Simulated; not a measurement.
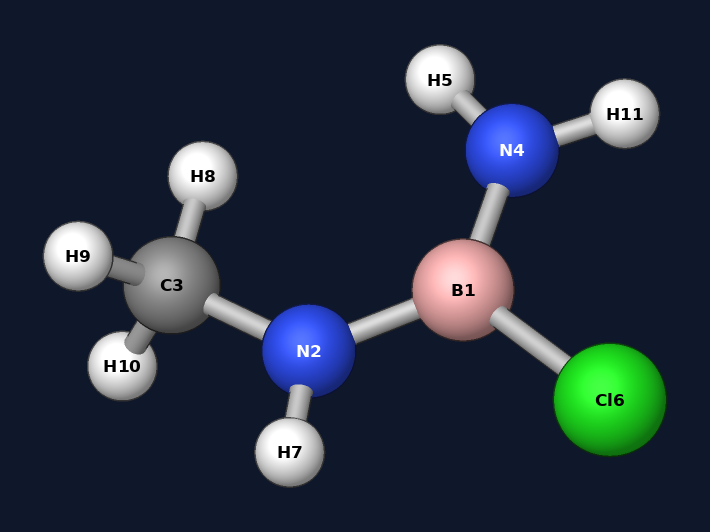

The questions are on Mulliken charges. The computed geometry is a stationary point of PBE0-D4/def2-TZVP, a saddle point of order 1. Properties computed with RKS PBE0-D4/def2-TZVP.

Give the Mulliken charges atom by atom.

| atom | value (e) |
| --- | --- |
| B1 | 0.25 |
| N2 | −0.30 |
| C3 | −0.25 |
| N4 | −0.51 |
| H5 | 0.23 |
| Cl6 | −0.24 |
| H7 | 0.22 |
| H8 | 0.10 |
| H9 | 0.13 |
| H10 | 0.13 |
| H11 | 0.25 |

Mulliken values depend strongly on the basis set and can even reverse the polarity of a bond.

A run of the PBE0-D4/def2-TZVP vibrational analysis behind this (11 atoms in its input) took 2.2 min of wall time on 4 threads of Arm Neoverse V2. The host was shared, and the program was a development build.
